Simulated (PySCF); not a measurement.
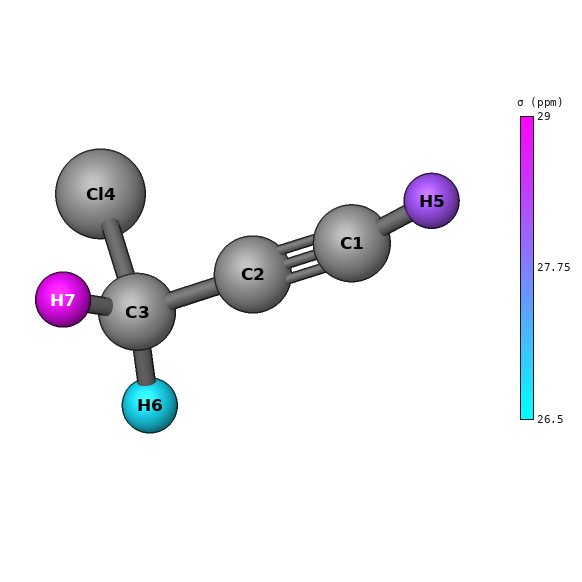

Atoms are coloured by their isotropic NMR shieldings (H only, the others grey). Geometry: a frame of a GFN2-xTB molecular-dynamics simulation, not a minimum. Level of theory: GIAO PBE0/pcSseg-1 NMR shielding, non-relativistic, gas phase (PySCF 2.14.0).

List the isotropic NMR shieldings of the H atoms.

```csv
atom,σ (ppm)
H5,28.16
H6,26.77
H7,28.87
```

Run time: the PBE0/pcSseg-1 NMR shielding run behind this (7 atoms in its input) took 12 s of wall time on one thread (processor not recorded).
